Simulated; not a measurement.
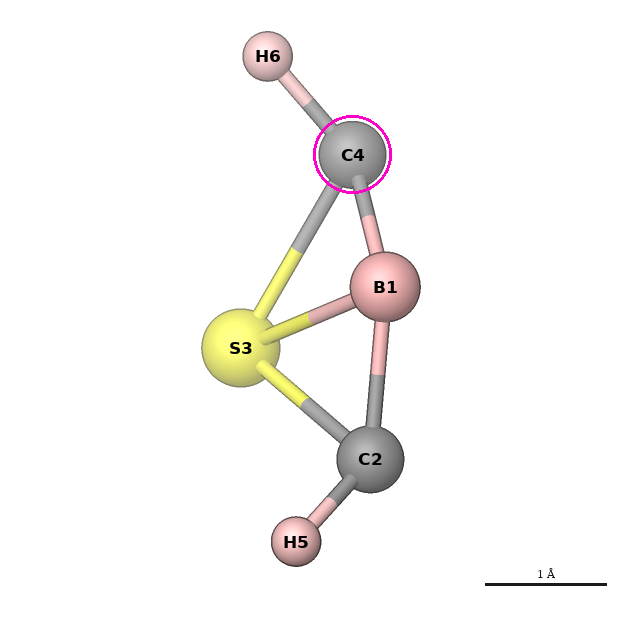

Orthographic view. Depth is shown by fading: the farther an atom, the more it takes the colour of the background. Charge −1, singlet. The computed structure is the end point of a PBE0-D4/def2-TZVPD optimisation. No frequency run is at hand to confirm it as a minimum.

Q: Which atoms are bonded to the circled atom?

A: The circled atom is C4; it is bonded to B1, S3, H6.

Q: Of B1 and C4, which is nearer the viewer?

A: B1; the bond to C4 points away from the viewer, so it looks shorter than its 1.44 Å.

Q: Which atom is farthest from the viewer?

A: S3, 1.0 Å behind the mean position.

Q: Which two atoms are farthest apart in space?

A: H5 and H6, 4.19 Å.

Run time: the PBE0-D4/def2-TZVPD run behind this (6 atoms in its input) needed 27 s on 2 threads of Intel Xeon Platinum 8559C. The host was shared, so the time is rough. The program was a development build.
